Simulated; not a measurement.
## Geometry relaxation, with input and output: CuH2S2 (charge −1)

- system: CuH2S2, charge −1
- method: RKS PBE-D4/def2-SVPD

Figures and captions count atoms from 1; the log counts them from 0 in places.

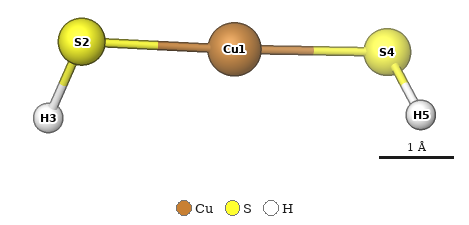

*The structure as given in the input (ball-and-stick view, seen on its broad side; atoms are numbered from 1 in the order of the input). Sticks mark near contacts.*

Summary:

| quantity | value |
| --- | --- |
| outcome | converged |
| total energy | −66319.8601 eV |
| mean-field energy | −66319.7366 eV |
| largest force (length of the vector) at the end | 0.001 eV/Å |
| hardware | 1 thread of Arm Neoverse N1, 98 GiB of memory available, shared host |
| wall time | 21 s |
| peak memory | 0.14 GiB |

Input:
```yaml
crystal:
  periodic: [false, false, false]
  atoms:
    - { symbol: Cu, position_ang: [0.129482, -0.328894, 0.007295] }
    - { symbol: S, position_ang: [0.244953, -0.271242, 2.187134] }
    - { symbol: H, position_ang: [0.804635, 0.973497, 2.275365] }
    - { symbol: S, position_ang: [0.038545, -0.449463, -2.171183] }
    - { symbol: H, position_ang: [-1.217615, 0.076102, -2.298601] }
total_charge: -1
basis:
  gaussian: { orbitals: def2-SVPD }
hamiltonian:
  xc: pbe
  dispersion: d4
output:
  forces: true
relax:
  f_tol: 0.003
  max_steps: 120
```

Launch command:
```bash
dft run input.yaml --threads 1 --pin off --max-ram 2560MiB --backend cpu --events-out ev --progress --plain --runs-dir out
```

Log:
```
The last accepted step is kept in [file] (removed where the run ends without a failure and the disk answers)
Engine: dft, aarch64-unknown-linux-gnu
Functional definition: PBE
  parameter kappa = 0.804
  parameter beta = 0.06672455060314922
  exchange = pbe_x(kappa = kappa, mu = beta*pi^2/3)
  correlation = pbe_c(beta = beta)
1068 factors; their error is unknown
mean field evaluation 1: about -66046.5859 eV, gradient 4.1e2 eV
mean field evaluation 2: about -65470.2914 eV, gradient 3.9e2 eV
mean field evaluation 4: about -66133.7232 eV, gradient 2.4e2 eV
mean field evaluation 8: about -66303.7430 eV, gradient 7.5e1 eV
mean field evaluation 16: about -66318.9598 eV, gradient 1.4e1 eV
mean field -66319.73641931 eV, -2437.2053602777 hartree, gradient 1.2e-5 eV, S^2 0.000000; 0 other end points of the search recorded, 0 dependent functions left out
the calculation of the forces begins
reference -66319.73646389 eV, -2437.2053619162 hartree; 32, 32 occupied and 72, 72 virtual orbitals, 1068 factors
relax step   1: F+E_penalty+E_count = -66319.86001229 eV  Δ(F+E_penalty+E_count) = +0.000e0 eV  max|allowed force component| = 2.197e-2 eV/Å  Δτ_max = 0.0000 Å  (57 SCF iters, accepted)
these checks for a lower state are left out or cut short: starts, cluster_reference, orbital_swaps, neighbouring_geometries, increment
1068 factors; their error is unknown
mean field -66319.73649297 eV, -2437.2053629848 hartree, gradient 2.5e-5 eV, S^2 0.000000; 0 other end points of the search recorded, 0 dependent functions left out
the calculation of the forces begins
reference -66319.73653755 eV, -2437.2053646230 hartree; 32, 32 occupied and 72, 72 virtual orbitals, 1068 factors
relax step   2: F+E_penalty+E_count = -66319.86005386 eV  Δ(F+E_penalty+E_count) = -4.157e-5 eV  max|allowed force component| = 9.894e-3 eV/Å  Δτ_max = 0.0018 Å  (22 SCF iters, accepted)
these checks for a lower state are left out or cut short: starts, cluster_reference, orbital_swaps, neighbouring_geometries, increment
1068 factors; their error is unknown
mean field evaluation 32: about -66319.7365 eV, gradient 1.5e-1 eV
mean field -66319.73655421 eV, -2437.2053652351 hartree, gradient 8.1e-5 eV, S^2 0.000000; 0 other end points of the search recorded, 0 dependent functions left out
the calculation of the forces begins
reference -66319.73659879 eV, -2437.2053668735 hartree; 32, 32 occupied and 72, 72 virtual orbitals, 1068 factors
relax step   3: F+E_penalty+E_count = -66319.86006551 eV  Δ(F+E_penalty+E_count) = -1.165e-5 eV  max|allowed force component| = 8.376e-4 eV/Å  Δτ_max = 0.0014 Å  (20 SCF iters, accepted)
```

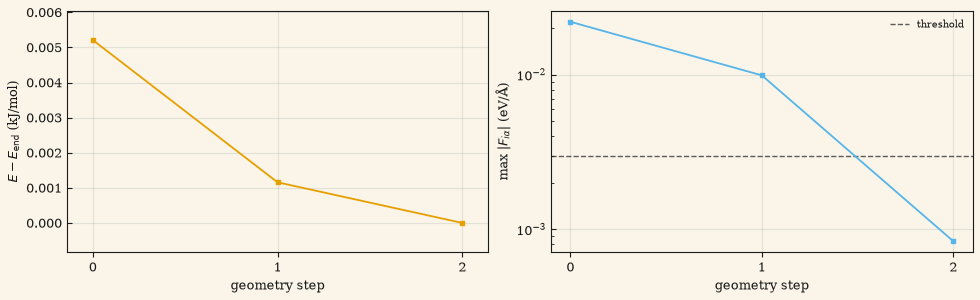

*Progress of the relaxation, step by step (the first geometry is step 0 here and step 1 in the log).*

Over 2 geometry steps the energy falls by 0.01 kJ/mol. The largest force component goes from 0.022 to 0.00084 eV/Å. No atom moves by more than 0.005 Å after the best rigid fit.

```
1068 factors; their error is unknown
mean field -66319.73655421 eV, -2437.2053652351 hartree, gradient 8.1e-5 eV, S^2 0.000000; 1 other end points of the search recorded, 0 dependent functions left out
the calculation of the forces begins
reference -66319.73659879 eV, -2437.2053668735 hartree; 32, 32 occupied and 72, 72 virtual orbitals, 1068 factors
Total energy: -66319.86011009 eV, -2437.2099058302 hartree
Atom 0 at     0.129412    -0.328820     0.007300 Å, force    -0.000049     0.000028    -0.000006 eV/Å
Atom 1 at     0.246203    -0.271986     2.189259 Å, force     0.000584     0.000184    -0.000815 eV/Å
Atom 2 at     0.803100     0.974088     2.274326 Å, force    -0.000648    -0.000258    -0.000180 eV/Å
Atom 3 at     0.038189    -0.450895    -2.173204 Å, force    -0.000532    -0.000214     0.000838 eV/Å
Atom 4 at    -1.216903     0.077614    -2.297671 Å, force     0.000644     0.000260     0.000163 eV/Å
Dipole moment:    -0.058709     0.149274    -0.003317 e Å
```

Trajectory as extended XYZ (Å, eV, eV/Å), 3 frames, from step=1 to step=3:
```
5
Properties=species:S:1:pos:R:3:forces:R:3 step=1 energy=-66319.86001
Cu    0.1295   -0.3289    0.0073   -0.0020   0.0049  -0.0005
S     0.2450   -0.2712    2.1871    0.0030   0.0006   0.0220
H     0.8046    0.9735    2.2754   -0.0021  -0.0027  -0.0027
S     0.0385   -0.4495   -2.1712   -0.0021  -0.0024  -0.0215
H    -1.2176    0.0761   -2.2986    0.0032  -0.0004   0.0027
5
Properties=species:S:1:pos:R:3:forces:R:3 step=2 energy=-66319.86005
Cu    0.1293   -0.3284    0.0073   -0.0002   0.0003  -0.0002
S     0.2453   -0.2718    2.1882    0.0017   0.0011   0.0099
H     0.8038    0.9736    2.2738   -0.0011  -0.0008  -0.0001
S     0.0387   -0.4501   -2.1722   -0.0017  -0.0007  -0.0097
H    -1.2170    0.0768   -2.2971    0.0013   0.0001   0.0001
5
Properties=species:S:1:pos:R:3:forces:R:3 step=3 energy=-66319.86007
Cu    0.1294   -0.3288    0.0073    0.0000   0.0000   0.0000
S     0.2462   -0.2720    2.1893    0.0006   0.0002  -0.0008
H     0.8031    0.9741    2.2743   -0.0006  -0.0003  -0.0002
S     0.0382   -0.4509   -2.1732   -0.0005  -0.0002   0.0008
H    -1.2169    0.0776   -2.2977    0.0006   0.0003   0.0002
```
